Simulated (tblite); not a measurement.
## Si2H6SO2: geometry relaxation

Si2H6SO2, SMILES O[SiH2]O[SiH2]S, computed with GFN2-xTB geometry optimisation, gas phase (tblite 0.8.0).

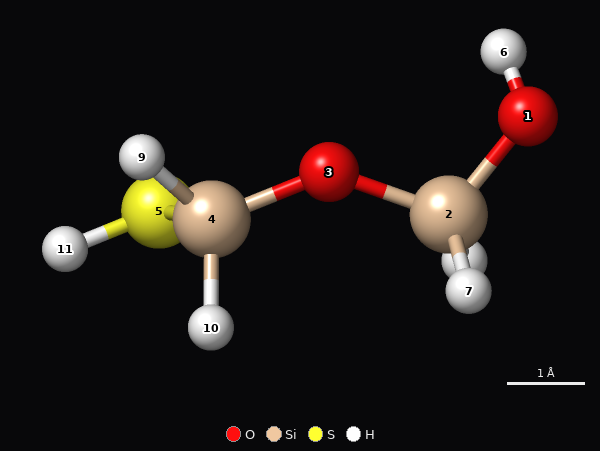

**Figure 1.** The starting structure (ball-and-stick view, seen at a tilt; atoms are numbered from 1 in the order of the input). Bond lengths as drawn: H–O 0.97 Å, H–S 1.34 Å, H–Si 1.47 to 1.48 Å, O–Si 1.65 Å and S–Si 2.15 Å.

### Input
```
{"job": {"xc": "GFN2-xTB", "basis": "xTB", "kind": "relax"}, "charge": 0, "multiplicity": 1}
O     -2.827700    -0.413800     0.484800
Si    -1.505300    -0.725000    -0.445200
O     -0.351900     0.418800    -0.133400
Si     1.170000     0.795700    -0.636000
S      2.553700    -0.165500     0.700000
H     -2.651000    -0.025700     1.351300
H     -1.872000    -0.700900    -1.870000
H     -0.970600    -2.057800    -0.067500
H      1.394600     2.248300    -0.557200
H      1.405800     0.306300    -2.003800
H      3.659800     0.322400     0.118300
```

The first line tells a small driver script what to run in tblite; the rest is the geometry in Å.

Command:
```bash
OMP_NUM_THREADS=1 python <driver script> task.json out
```

### The program's output
```
step      E/eV     max force
  0    -492.06044    1.022
  1    -492.09853    0.626
  2    -492.12840    0.551
  3    -492.14141    0.370
  4    -492.15417    0.358
  5    -492.16170    0.305
  6    -492.17512    0.361
  7    -492.18315    0.282
  8    -492.18735    0.136
  9    -492.18904    0.117
 10    -492.19039    0.103
 11    -492.19204    0.149
 12    -492.19375    0.152
 13    -492.19537    0.101
 14    -492.19662    0.099
 15    -492.19744    0.077
 16    -492.19807    0.091
 17    -492.19881    0.088
 18    -492.19990    0.106
 19    -492.20132    0.115
 20    -492.20259    0.092
 21    -492.20342    0.079
 22    -492.20416    0.080
 23    -492.20522    0.102
 24    -492.20678    0.135
 25    -492.20844    0.134
 26    -492.20957    0.093
 27    -492.21032    0.065
 28    -492.21110    0.093
 29    -492.21214    0.103
 30    -492.21312    0.107
 31    -492.21364    0.070
 32    -492.21387    0.031
 33    -492.21387    0.031
 34    -492.21394    0.029
 35    -492.21435    0.046
 36    -492.21446    0.037
 37    -492.21460    0.027
 38    -492.21465    0.022
 39    -492.21474    0.030
 40    -492.21482    0.028
 41    -492.21494    0.037
 42    -492.21508    0.045
 43    -492.21524    0.038
 44    -492.21541    0.042
 45    -492.21558    0.050
 46    -492.21575    0.052
 47    -492.21596    0.047
 48    -492.21619    0.045
 49    -492.21638    0.037
 50    -492.21653    0.030
 51    -492.21665    0.034
 52    -492.21679    0.036
 53    -492.21696    0.047
 54    -492.21716    0.051
 55    -492.21737    0.051
 56    -492.21756    0.038
 57    -492.21768    0.029
 58    -492.21775    0.026
 59    -492.21783    0.029
 60    -492.21794    0.034
 61    -492.21803    0.040
 62    -492.21811    0.025
 63    -492.21815    0.018
 64    -492.21817    0.017
 65    -492.21821    0.017
 66    -492.21825    0.021
 67    -492.21830    0.026
 68    -492.21837    0.028
 69    -492.21845    0.023
 70    -492.21854    0.026
 71    -492.21861    0.022
 72    -492.21867    0.022
 73    -492.21875    0.028
 74    -492.21888    0.034
 75    -492.21913    0.043
 76    -492.21942    0.043
 77    -492.21958    0.027
 78    -492.21965    0.020
 79    -492.21969    0.022
 80    -492.21974    0.027
 81    -492.21983    0.027
 82    -492.21990    0.018
 83    -492.21993    0.012
 84    -492.21995    0.011
 85    -492.21996    0.011
 86    -492.21997    0.007
 87    -492.21998    0.010
 88    -492.22000    0.009
 89    -492.22001    0.008
 90    -492.22002    0.006
 91    -492.22002    0.004
 92    -492.22002    0.004
 93    -492.22003    0.005
 94    -492.22003    0.008
 95    -492.22004    0.009
 96    -492.22004    0.006
 97    -492.22005    0.007
 98    -492.22005    0.008
 99    -492.22006    0.010
100    -492.22008    0.015
101    -492.22009    0.012
102    -492.22010    0.005
103    -492.22011    0.005
104    -492.22011    0.005
105    -492.22011    0.007
106    -492.22012    0.009
107    -492.22012    0.006
108    -492.22013    0.003
```

### Trajectory as extended XYZ (Å, eV, eV/Å), 9 of the 12 frames kept, from step=0 to step=108
```
11
Properties=species:S:1:pos:R:3:forces:R:3 step=0 energy=-492.06044
O    -2.8277   -0.4138    0.4848    0.9880   0.2180  -0.1410
Si   -1.5053   -0.7250   -0.4452   -0.2810  -0.3210   0.3370
O    -0.3519    0.4188   -0.1334    0.6700  -0.0710  -0.5000
Si    1.1700    0.7957   -0.6360   -0.5910  -0.0210   0.0050
S     2.5537   -0.1655    0.7000    0.1260   0.1400  -0.2130
H    -2.6510   -0.0257    1.3513   -0.2100  -0.1600  -0.3850
H    -1.8720   -0.7009   -1.8700    0.0000   0.2000   0.3990
H    -0.9706   -2.0578   -0.0675   -0.0540   0.4470  -0.0560
H     1.3946    2.2483   -0.5572   -0.2770  -0.3160   0.1160
H     1.4058    0.3063   -2.0038   -0.0740   0.0110   0.2910
H     3.6598    0.3224    0.1183   -0.2970  -0.1250   0.1470
11
Properties=species:S:1:pos:R:3:forces:R:3 step=9 energy=-492.18904
O    -2.7460   -0.3400    0.4479   -0.0500  -0.0030  -0.0180
Si   -1.4653   -0.7606   -0.4363    0.0000   0.0260  -0.0120
O    -0.3040    0.3722   -0.2069   -0.0300  -0.0740   0.0190
Si    1.1773    0.7884   -0.6619   -0.0350  -0.0110  -0.0340
S     2.5313   -0.1713    0.6908    0.0030  -0.0120  -0.0090
H    -2.6839   -0.0229    1.3452    0.0460  -0.0010   0.0060
H    -1.9075   -0.6319   -1.8166   -0.0120  -0.0510   0.0680
H    -0.9140   -2.0556   -0.0411   -0.0230   0.1060  -0.0200
H     1.2806    2.2284   -0.5011   -0.0580   0.0020   0.0170
H     1.4128    0.2808   -2.0042    0.1070   0.0290  -0.0370
H     3.6242    0.3153    0.1258    0.0520  -0.0120   0.0200
11
Properties=species:S:1:pos:R:3:forces:R:3 step=29 energy=-492.21214
O    -2.7303   -0.2484    0.4633    0.0320   0.0120  -0.0020
Si   -1.5108   -0.7882   -0.4455    0.0020  -0.0130  -0.0600
O    -0.2687    0.2718   -0.3742   -0.0410  -0.0260   0.0170
Si    1.2056    0.8105   -0.6941    0.0110  -0.0820   0.0610
S     2.5345   -0.1778    0.6793   -0.0990   0.0110   0.0210
H    -2.6272   -0.0079    1.3806    0.0140   0.0100   0.0090
H    -2.0446   -0.7326   -1.7949    0.0070  -0.0100   0.0240
H    -0.9937   -2.0704    0.0155    0.0050   0.0200   0.0060
H     1.1555    2.2361   -0.4261    0.0330   0.0400   0.0300
H     1.6228    0.4240   -2.0304    0.0060   0.0060  -0.0750
H     3.6622    0.2854    0.1679    0.0310   0.0330  -0.0300
11
Properties=species:S:1:pos:R:3:forces:R:3 step=39 energy=-492.21474
O    -2.7195   -0.2341    0.4649    0.0060  -0.0020   0.0020
Si   -1.5157   -0.7951   -0.4520    0.0020  -0.0180   0.0050
O    -0.2687    0.2573   -0.3961    0.0020   0.0110   0.0040
Si    1.2061    0.8041   -0.6950    0.0010   0.0090  -0.0020
S     2.5231   -0.1755    0.6906    0.0040   0.0080  -0.0270
H    -2.6053   -0.0005    1.3828    0.0110   0.0130   0.0020
H    -2.0585   -0.7504   -1.7953   -0.0120  -0.0060  -0.0180
H    -0.9986   -2.0718    0.0219    0.0010  -0.0020   0.0020
H     1.1647    2.2292   -0.4085    0.0050  -0.0010   0.0140
H     1.6286    0.4482   -2.0416    0.0010  -0.0070  -0.0020
H     3.6493    0.2911    0.1698   -0.0210  -0.0050   0.0210
11
Properties=species:S:1:pos:R:3:forces:R:3 step=58 energy=-492.21775
O    -2.6938   -0.2579    0.4923   -0.0140   0.0030  -0.0010
Si   -1.5121   -0.8112   -0.4582   -0.0050   0.0040   0.0090
O    -0.2947    0.2787   -0.4377    0.0140  -0.0140   0.0020
Si    1.1937    0.8041   -0.7070    0.0050   0.0010  -0.0080
S     2.4848   -0.2423    0.6546   -0.0110   0.0160  -0.0170
H    -2.5292    0.0866    1.3670    0.0050  -0.0070  -0.0080
H    -2.0773   -0.7971   -1.7945   -0.0070  -0.0010   0.0080
H    -0.9655   -2.0763    0.0144    0.0120   0.0110   0.0020
H     1.1784    2.2192   -0.3705    0.0010  -0.0140   0.0060
H     1.6100    0.4771   -2.0628    0.0100   0.0070  -0.0010
H     3.6112    0.3217    0.2439   -0.0100  -0.0090   0.0080
11
Properties=species:S:1:pos:R:3:forces:R:3 step=68 energy=-492.21837
O    -2.6912   -0.2593    0.4957    0.0130   0.0150   0.0200
Si   -1.5112   -0.8147   -0.4560   -0.0060   0.0040  -0.0020
O    -0.2930    0.2745   -0.4541   -0.0070   0.0030  -0.0150
Si    1.1945    0.8045   -0.7172   -0.0030   0.0040   0.0050
S     2.4708   -0.2559    0.6455    0.0170   0.0050  -0.0090
H    -2.5216    0.0994    1.3640   -0.0030  -0.0140  -0.0140
H    -2.0921   -0.8064   -1.7852    0.0020  -0.0110  -0.0050
H    -0.9493   -2.0712    0.0203   -0.0040  -0.0010   0.0050
H     1.1775    2.2140   -0.3609    0.0020   0.0050   0.0020
H     1.6198    0.4969   -2.0748    0.0000   0.0000   0.0060
H     3.6013    0.3209    0.2643   -0.0110  -0.0100   0.0060
11
Properties=species:S:1:pos:R:3:forces:R:3 step=78 energy=-492.21965
O    -2.6646   -0.2299    0.5029    0.0080  -0.0010   0.0100
Si   -1.5103   -0.8212   -0.4590    0.0030   0.0070   0.0010
O    -0.3011    0.2730   -0.5628   -0.0040   0.0120   0.0110
Si    1.1935    0.8170   -0.7387    0.0110  -0.0020  -0.0040
S     2.4309   -0.3056    0.6130   -0.0040  -0.0010   0.0040
H    -2.4851    0.1100    1.3765    0.0030  -0.0070  -0.0110
H    -2.1379   -0.8746   -1.7653    0.0040  -0.0090   0.0010
H    -0.9154   -2.0459    0.0591   -0.0160  -0.0030   0.0020
H     1.1737    2.2092   -0.3176   -0.0030  -0.0060   0.0010
H     1.6507    0.5637   -2.0963    0.0160   0.0060  -0.0040
H     3.5710    0.3069    0.3294   -0.0170   0.0020  -0.0110
11
Properties=species:S:1:pos:R:3:forces:R:3 step=98 energy=-492.22005
O    -2.6563   -0.2234    0.5053   -0.0020   0.0020   0.0000
Si   -1.5083   -0.8219   -0.4595    0.0010   0.0050   0.0000
O    -0.3028    0.2743   -0.5858   -0.0040   0.0020   0.0000
Si    1.1931    0.8207   -0.7430   -0.0040  -0.0010  -0.0020
S     2.4151   -0.3151    0.6102   -0.0010   0.0000   0.0030
H    -2.4713    0.1116    1.3794    0.0020   0.0010  -0.0020
H    -2.1408   -0.8928   -1.7623   -0.0010  -0.0020   0.0010
H    -0.9151   -2.0412    0.0720    0.0020  -0.0060  -0.0010
H     1.1681    2.2082   -0.3073   -0.0010  -0.0010   0.0000
H     1.6691    0.5837   -2.0975    0.0010   0.0030   0.0020
H     3.5544    0.2986    0.3300    0.0080  -0.0010  -0.0010
11
Properties=species:S:1:pos:R:3:forces:R:3 step=108 energy=-492.22013
O    -2.6533   -0.2228    0.5057   -0.0020  -0.0010  -0.0010
Si   -1.5076   -0.8243   -0.4600    0.0000  -0.0030   0.0010
O    -0.3045    0.2735   -0.5931    0.0000   0.0010  -0.0010
Si    1.1908    0.8241   -0.7408    0.0020   0.0020   0.0000
S     2.4092   -0.3118    0.6159    0.0020   0.0020  -0.0010
H    -2.4636    0.1200    1.3758   -0.0010   0.0020   0.0020
H    -2.1430   -0.9015   -1.7610   -0.0010   0.0000   0.0000
H    -0.9115   -2.0416    0.0735    0.0000   0.0000   0.0000
H     1.1585    2.2109   -0.3033    0.0010   0.0000   0.0030
H     1.6750    0.5930   -2.0931    0.0010  -0.0020  -0.0010
H     3.5554    0.2832    0.3220   -0.0020  -0.0010   0.0000
```

### Summary

```tsv
quantity	value
outcome	converged
total energy	−492.2201 eV
hardware	1 CPU thread, shared host
wall time	0.58 s
peak memory	0.18 GiB
```

Hardware: one thread of Arm Neoverse V1. The machine was shared with other jobs.
